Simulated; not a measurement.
# Geometry relaxation, with input and output: C3H9B (part 2 of 2)

Continued. System: C3H9B. Method: RKS PBE0-D4/def2-TZVP.

Geometry of the input (Å):
```
B  -0.1294  -0.2549  -0.1056
C  0.9945  -0.2321  1.0019
C  0.2692  -0.4388  -1.6097
C  -1.6368  -0.2690  0.3213
H  1.9733  0.1312  0.6703
H  0.7118  0.2410  1.9485
H  1.1645  -1.2882  1.2600
H  0.2400  -1.5185  -1.8204
H  -0.4404  0.0176  -2.3040
H  1.2789  -0.1034  -1.8565
H  -1.9383  -1.3244  0.4008
H  -2.3022  0.1742  -0.4233
H  -1.8368  0.1826  1.2955
```

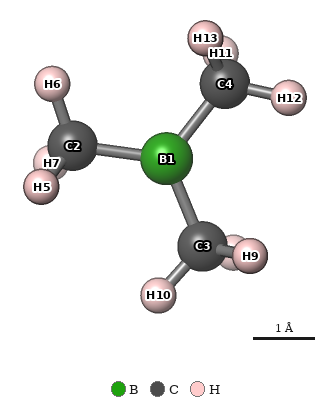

*The geometry at step 15 of the log (ball-and-stick view, seen at a tilt; atoms are numbered from 1 in the order of the input).*

### Trajectory as extended XYZ, continued
```
13
Properties=species:S:1:pos:R:3:forces:R:3 step=7 energy=-3931.17871 accepted=F
B    -0.1247   -0.2733   -0.0989    0.0132   0.1654   0.0102
C     0.9901   -0.2761    1.0098    0.1131  -0.2374   0.2221
C     0.2688   -0.4211   -1.6102    0.0940  -0.1535  -0.0755
C    -1.6395   -0.2505    0.3079   -0.4788  -0.3265   0.0879
H     1.9104    0.2475    0.7139   -0.1802  -0.0913   0.0384
H     0.6625    0.0918    1.9933    0.0737  -0.0627  -0.2275
H     1.2899   -1.3364    1.1630   -0.0767   0.3494  -0.0726
H     0.1507   -1.4916   -1.8571   -0.0033   0.1251  -0.0019
H    -0.3948    0.1133   -2.2992    0.0455  -0.0339   0.0850
H     1.3094   -0.1683   -1.8354   -0.0685  -0.0024  -0.0092
H    -1.8837   -1.3000    0.6245    0.0928   0.6376  -0.1338
H    -2.3362   -0.0053   -0.5199    0.3202  -0.0903   0.4561
H    -1.8548    0.3873    1.1873    0.0549  -0.2795  -0.3791
13
Properties=species:S:1:pos:R:3:forces:R:3 step=8 energy=-3931.19709
B    -0.1216   -0.2666   -0.0967    0.0006  -0.0009   0.0011
C     0.9937   -0.2566    1.0078   -0.0008   0.0022  -0.0002
C     0.2705   -0.4349   -1.6081   -0.0021   0.0002  -0.0008
C    -1.6369   -0.2645    0.3159   -0.0003   0.0013  -0.0002
H     1.9401    0.1776    0.6759   -0.0002   0.0020   0.0013
H     0.6921    0.2077    1.9497    0.0004  -0.0028   0.0009
H     1.2146   -1.3091    1.2422    0.0021  -0.0015  -0.0011
H     0.2055   -1.5092   -1.8372   -0.0014   0.0005  -0.0009
H    -0.4251    0.0532   -2.2960    0.0019   0.0017   0.0001
H     1.2909   -0.1291   -1.8497    0.0006  -0.0021   0.0006
H    -1.9266   -1.3161    0.4621    0.0010  -0.0002   0.0018
H    -2.3085    0.1277   -0.4518   -0.0017  -0.0030  -0.0007
H    -1.8404    0.2374    1.2649    0.0002   0.0027  -0.0021
13
Properties=species:S:1:pos:R:3:forces:R:3 step=9 energy=-3931.19759
B    -0.1220   -0.2681   -0.0969    0.0013   0.0265   0.0008
C     0.9930   -0.2588    1.0083   -0.0046  -0.0249   0.0156
C     0.2705   -0.4338   -1.6083    0.0140  -0.0221  -0.0023
C    -1.6373   -0.2629    0.3145   -0.0146  -0.0219  -0.0061
H     1.9330    0.1945    0.6833   -0.0051   0.0001  -0.0040
H     0.6858    0.1863    1.9577   -0.0003  -0.0010  -0.0049
H     1.2308   -1.3118    1.2265    0.0012   0.0176  -0.0107
H     0.1904   -1.5065   -1.8420   -0.0047   0.0098  -0.0035
H    -0.4166    0.0670   -2.2959    0.0020   0.0013   0.0079
H     1.2959   -0.1422   -1.8464   -0.0016   0.0007  -0.0021
H    -1.9201   -1.3128    0.4883    0.0036   0.0170   0.0059
H    -2.3127    0.1058   -0.4618    0.0076  -0.0033   0.0085
H    -1.8424    0.2607    1.2517    0.0012   0.0002  -0.0049
13
Properties=species:S:1:pos:R:3:forces:R:3 step=10 energy=-3931.19826
B    -0.1225   -0.2693   -0.0972    0.0008   0.0406  -0.0001
C     0.9919   -0.2615    1.0090   -0.0022  -0.0417   0.0325
C     0.2712   -0.4328   -1.6083    0.0259  -0.0358  -0.0048
C    -1.6380   -0.2615    0.3131   -0.0409  -0.0428  -0.0064
H     1.9243    0.2132    0.6910   -0.0150  -0.0041  -0.0038
H     0.6787    0.1622    1.9665    0.0036  -0.0042  -0.0172
H     1.2490   -1.3144    1.2082   -0.0015   0.0384  -0.0176
H     0.1728   -1.5029   -1.8481   -0.0065   0.0186  -0.0046
H    -0.4062    0.0830   -2.2947    0.0035   0.0004   0.0139
H     1.3020   -0.1573   -1.8429   -0.0072   0.0008  -0.0028
H    -1.9127   -1.3089    0.5191    0.0099   0.0513   0.0046
H    -2.3174    0.0802   -0.4730    0.0246  -0.0092   0.0312
H    -1.8450    0.2874    1.2361    0.0049  -0.0122  -0.0248
13
Properties=species:S:1:pos:R:3:forces:R:3 step=11 energy=-3931.16660 accepted=F
B    -0.1249   -0.2765   -0.0982   -0.0063   0.0773  -0.0028
C     0.9848   -0.2771    1.0137    0.2683  -0.2301   0.2759
C     0.2769   -0.4290   -1.6078    0.0787  -0.1738  -0.1974
C    -1.6418   -0.2550    0.3042   -0.5295  -0.3161   0.1918
H     1.8663    0.3331    0.7391   -0.3255  -0.2293   0.1219
H     0.6340    0.0122    2.0210    0.1681  -0.0985  -0.3783
H     1.3647   -1.3264    1.0920   -0.1552   0.5440  -0.0399
H     0.0561   -1.4801   -1.8893    0.0502   0.3061   0.0422
H    -0.3363    0.1880   -2.2836    0.1456  -0.1376   0.1625
H     1.3420   -0.2592   -1.8205   -0.2378  -0.0272   0.0106
H    -1.8677   -1.2829    0.7101    0.1046   0.7636  -0.2491
H    -2.3448   -0.0792   -0.5397    0.3633  -0.0744   0.5417
H    -1.8610    0.4495    1.1379    0.0754  -0.4041  -0.4791
13
Properties=species:S:1:pos:R:3:forces:R:3 step=12 energy=-3931.20035
B    -0.1243   -0.2707   -0.0985    0.0142  -0.0389   0.0162
C     0.9832   -0.2650    1.0120    0.0395   0.0445  -0.0157
C     0.2819   -0.4375   -1.6058   -0.0590   0.0315  -0.0237
C    -1.6401   -0.2640    0.3089   -0.0046   0.0369   0.0106
H     1.8945    0.2529    0.6998    0.0043   0.0066   0.0171
H     0.6645    0.1188    1.9836   -0.0084  -0.0167   0.0008
H     1.2835   -1.3116    1.1651    0.0087  -0.0231   0.0131
H     0.1318   -1.4955   -1.8668    0.0009  -0.0024  -0.0032
H    -0.3755    0.1197   -2.2798    0.0132  -0.0003  -0.0178
H     1.3213   -0.1966   -1.8390   -0.0015  -0.0133   0.0247
H    -1.9012   -1.2980    0.5788   -0.0047  -0.0107  -0.0051
H    -2.3288    0.0358   -0.4842    0.0007  -0.0206  -0.0084
H    -1.8427    0.3291    1.2049   -0.0033   0.0067  -0.0087
13
Properties=species:S:1:pos:R:3:forces:R:3 step=13 energy=-3931.20321
B    -0.1249   -0.2867   -0.0971   -0.0055   0.0459  -0.0097
C     0.9787   -0.2701    1.0164    0.1557  -0.0461   0.0224
C     0.2870   -0.4426   -1.6040   -0.0880  -0.0417  -0.1241
C    -1.6423   -0.2670    0.3031   -0.0956  -0.0430   0.1190
H     1.8540    0.3264    0.7241   -0.1153  -0.0707   0.0660
H     0.6410    0.0419    2.0101    0.0364  -0.0487  -0.0921
H     1.3556   -1.3049    1.1046   -0.0323   0.1442   0.0197
H     0.0543   -1.4799   -1.9031    0.0400   0.1426   0.0222
H    -0.3273    0.1867   -2.2630    0.0972  -0.0785   0.0681
H     1.3449   -0.2676   -1.8236   -0.0864  -0.0320   0.0274
H    -1.8882   -1.2793    0.6738    0.0164   0.1595  -0.0619
H    -2.3389   -0.0432   -0.5117    0.0623  -0.0444   0.0742
H    -1.8457    0.4037    1.1493    0.0152  -0.0870  -0.1310
13
Properties=species:S:1:pos:R:3:forces:R:3 step=14 energy=-3931.20652
B    -0.1244   -0.2743   -0.0975   -0.0095  -0.1299  -0.0001
C     0.9802   -0.2713    1.0158    0.1084  -0.0190   0.0578
C     0.2845   -0.4415   -1.6039   -0.0222  -0.0146  -0.1034
C    -1.6418   -0.2675    0.3033   -0.1149  -0.0214   0.0647
H     1.8401    0.3559    0.7465   -0.0866  -0.0589   0.0456
H     0.6346   -0.0008    2.0188    0.0375  -0.0210  -0.0849
H     1.3831   -1.2980    1.0744   -0.0412   0.1390  -0.0091
H     0.0112   -1.4658   -1.9112    0.0216   0.1315   0.0352
H    -0.2974    0.2167   -2.2627    0.0697  -0.0632   0.0536
H     1.3501   -0.3113   -1.8170   -0.0805  -0.0074   0.0142
H    -1.8719   -1.2675    0.7150    0.0400   0.1658  -0.0542
H    -2.3411   -0.0922   -0.5215    0.0641  -0.0159   0.0887
H    -1.8590    0.4351    1.1192    0.0137  -0.0850  -0.1080
13
Properties=species:S:1:pos:R:3:forces:R:3 step=15 energy=-3931.21417
B    -0.1251   -0.3048   -0.0960   -0.0012  -0.0028   0.0002
C     0.9792   -0.2812    1.0186   -0.0011   0.0045   0.0028
C     0.2856   -0.4508   -1.6038    0.0043   0.0025   0.0000
C    -1.6432   -0.2769    0.3010    0.0008   0.0029  -0.0037
H     1.7934    0.4062    0.7654   -0.0069   0.0033   0.0006
H     0.6236   -0.0545    2.0261   -0.0023  -0.0069  -0.0042
H     1.4491   -1.2744    1.0485    0.0076  -0.0003  -0.0033
H    -0.0456   -1.4378   -1.9555   -0.0071   0.0014  -0.0042
H    -0.2520    0.2657   -2.2345    0.0043   0.0039   0.0038
H     1.3553   -0.3680   -1.8079   -0.0036  -0.0060   0.0043
H    -1.8783   -1.2370    0.7824   -0.0009   0.0006   0.0087
H    -2.3410   -0.1490   -0.5295    0.0041  -0.0063   0.0006
H    -1.8530    0.4798    1.0641    0.0019   0.0033  -0.0055
13
Properties=species:S:1:pos:R:3:forces:R:3 step=16 energy=-3931.21457
B    -0.1259   -0.3224   -0.0953    0.0456   0.0067   0.0002
C     0.9746   -0.2865    1.0157    0.0884  -0.1316  -0.0184
C     0.2851   -0.4558   -1.5984   -0.0840  -0.0721  -0.0939
C    -1.6364   -0.2834    0.2992   -0.1310  -0.0814   0.1291
H     1.7490    0.4493    0.7762    0.0131   0.0439   0.0319
H     0.6029   -0.1091    2.0239    0.0198   0.0382   0.1020
H     1.5018   -1.2530    1.0159   -0.0341   0.0554  -0.0032
H    -0.0995   -1.4103   -1.9864    0.0234   0.0283   0.0177
H    -0.2115    0.3070   -2.2092    0.0298   0.0180   0.0074
H     1.3572   -0.4221   -1.7859    0.0928   0.0073  -0.0658
H    -1.8767   -1.2096    0.8447    0.0273   0.0483  -0.0442
H    -2.3286   -0.2042   -0.5385   -0.0848   0.0158  -0.0367
H    -1.8439    0.5174    1.0173   -0.0064   0.0232  -0.0260
13
Properties=species:S:1:pos:R:3:forces:R:3 step=17 energy=-3931.21810
B    -0.1265   -0.3334   -0.0950    0.0274  -0.0208   0.0062
C     0.9747   -0.2930    1.0203    0.1217  -0.0452  -0.0086
C     0.2886   -0.4635   -1.6009   -0.0782  -0.0416  -0.1223
C    -1.6423   -0.2899    0.2978   -0.0880  -0.0278   0.1198
H     1.7155    0.4888    0.7993   -0.0673  -0.0576   0.0399
H     0.6035   -0.1531    2.0382    0.0316   0.0032  -0.0123
H     1.5477   -1.2341    0.9896   -0.0685   0.1101   0.0081
H    -0.1442   -1.3884   -2.0154    0.0612   0.1104   0.0450
H    -0.1688    0.3438   -2.1918    0.0628  -0.0709   0.0543
H     1.3646   -0.4728   -1.7905   -0.0316   0.0025  -0.0173
H    -1.8756   -1.1876    0.8936    0.0243   0.0961  -0.0720
H    -2.3415   -0.2505   -0.5408   -0.0028   0.0021   0.0287
H    -1.8475    0.5512    0.9746    0.0076  -0.0604  -0.0696
13
Properties=species:S:1:pos:R:3:forces:R:3 step=18 energy=-3931.21950
B    -0.1262   -0.3366   -0.0947    0.0039   0.0326  -0.0004
C     0.9760   -0.2935    1.0212    0.0479  -0.0274   0.0006
C     0.2882   -0.4643   -1.6025   -0.0236  -0.0323  -0.0464
C    -1.6442   -0.2898    0.2986   -0.0277  -0.0252   0.0413
H     1.7129    0.4913    0.8055   -0.0379  -0.0304   0.0075
H     0.6079   -0.1574    2.0407    0.0064  -0.0006  -0.0149
H     1.5505   -1.2308    0.9883   -0.0222   0.0480   0.0029
H    -0.1449   -1.3857   -2.0184    0.0225   0.0513   0.0158
H    -0.1637    0.3450   -2.1915    0.0222  -0.0319   0.0333
H     1.3636   -0.4763   -1.7948   -0.0185   0.0013   0.0008
H    -1.8763   -1.1840    0.8961    0.0058   0.0436  -0.0229
H    -2.3451   -0.2545   -0.5386    0.0088   0.0010   0.0126
H    -1.8505    0.5541    0.9691    0.0123  -0.0302  -0.0302
13
Properties=species:S:1:pos:R:3:forces:R:3 step=19 energy=-3931.22037
B    -0.1266   -0.3440   -0.0944    0.0005  -0.0008   0.0002
C     0.9756   -0.2968    1.0212   -0.0004  -0.0008  -0.0003
C     0.2885   -0.4690   -1.6023   -0.0002  -0.0011   0.0004
C    -1.6446   -0.2939    0.2989    0.0007  -0.0002  -0.0003
H     1.6933    0.5054    0.8108   -0.0024   0.0018   0.0007
H     0.6065   -0.1748    2.0416   -0.0001  -0.0010   0.0006
H     1.5699   -1.2190    0.9796    0.0017   0.0007  -0.0013
H    -0.1613   -1.3728   -2.0328   -0.0018   0.0011  -0.0012
H    -0.1453    0.3580   -2.1780    0.0021   0.0016   0.0016
H     1.3634   -0.4965   -1.7928   -0.0002  -0.0016  -0.0001
H    -1.8790   -1.1721    0.9153    0.0003   0.0011   0.0021
H    -2.3457   -0.2719   -0.5380   -0.0006  -0.0013  -0.0002
H    -1.8467    0.5648    0.9500    0.0005   0.0006  -0.0023
13
Properties=species:S:1:pos:R:3:forces:R:3 step=20 energy=-3931.22073
B    -0.1270   -0.3585   -0.0937   -0.0016   0.0346  -0.0039
C     0.9748   -0.3011    1.0216    0.0291  -0.0147  -0.0008
C     0.2889   -0.4749   -1.6019   -0.0172  -0.0130  -0.0263
C    -1.6447   -0.2992    0.2987   -0.0134  -0.0114   0.0238
H     1.6622    0.5319    0.8227   -0.0214  -0.0226   0.0078
H     0.6034   -0.2070    2.0445    0.0087  -0.0003  -0.0105
H     1.6034   -1.1999    0.9625   -0.0141   0.0263   0.0066
H    -0.1928   -1.3513   -2.0557    0.0177   0.0278   0.0091
H    -0.1132    0.3825   -2.1589    0.0168  -0.0279   0.0200
H     1.3634   -0.5337   -1.7894   -0.0151   0.0009  -0.0033
H    -1.8809   -1.1524    0.9495    0.0011   0.0225  -0.0161
H    -2.3465   -0.3044   -0.5384    0.0048   0.0006   0.0121
H    -1.8429    0.5854    0.9174    0.0046  -0.0228  -0.0183
13
Properties=species:S:1:pos:R:3:forces:R:3 step=21 energy=-3931.22083
B    -0.1270   -0.3553   -0.0940   -0.0038  -0.0421   0.0017
C     0.9749   -0.3016    1.0216    0.0098   0.0098   0.0001
C     0.2888   -0.4764   -1.6021   -0.0027   0.0075  -0.0085
C    -1.6451   -0.3004    0.2989   -0.0024   0.0104   0.0044
H     1.6544    0.5390    0.8300   -0.0048  -0.0080   0.0041
H     0.6039   -0.2182    2.0454    0.0018   0.0020  -0.0066
H     1.6113   -1.1935    0.9555   -0.0086   0.0104  -0.0014
H    -0.2036   -1.3435   -2.0601    0.0045   0.0116   0.0078
H    -0.1000    0.3885   -2.1559    0.0055  -0.0087   0.0029
H     1.3624   -0.5482   -1.7894   -0.0073   0.0035   0.0010
H    -1.8783   -1.1468    0.9586    0.0052   0.0088  -0.0066
H    -2.3477   -0.3160   -0.5372    0.0045   0.0028   0.0053
H    -1.8458    0.5899    0.9077   -0.0019  -0.0079  -0.0043
13
Properties=species:S:1:pos:R:3:forces:R:3 step=22 energy=-3931.22091
B    -0.1272   -0.3603   -0.0938    0.0000   0.0000  -0.0005
C     0.9748   -0.3021    1.0213   -0.0023   0.0024   0.0006
C     0.2889   -0.4774   -1.6020    0.0003   0.0008   0.0027
C    -1.6450   -0.3013    0.2991    0.0034   0.0032  -0.0037
H     1.6518    0.5395    0.8277    0.0008   0.0011  -0.0006
H     0.6035   -0.2166    2.0447    0.0008  -0.0012   0.0006
H     1.6132   -1.1922    0.9572    0.0009  -0.0019   0.0008
H    -0.2036   -1.3423   -2.0628   -0.0002  -0.0016  -0.0018
H    -0.0993    0.3893   -2.1526   -0.0005   0.0012  -0.0007
H     1.3624   -0.5481   -1.7892   -0.0011  -0.0010   0.0002
H    -1.8807   -1.1463    0.9589   -0.0010  -0.0029   0.0007
H    -2.3474   -0.3145   -0.5370   -0.0009  -0.0014   0.0004
H    -1.8432    0.5896    0.9074   -0.0001   0.0012   0.0013
```

### Summary

```tsv
quantity	value
outcome	converged
total energy	−3931.2209 eV
mean-field energy	−3931.0528 eV
dispersion energy	−0.1682 eV
SCF solution under orbital rotations	stable
largest force (length of the vector) at the end	0.006 eV/Å
dipole moment	0.00 D
hardware	8 threads of Arm Neoverse V1, 23 GiB of memory available, shared host
wall time	27 s (CPU time 3 min)
peak memory	0.63 GiB
```
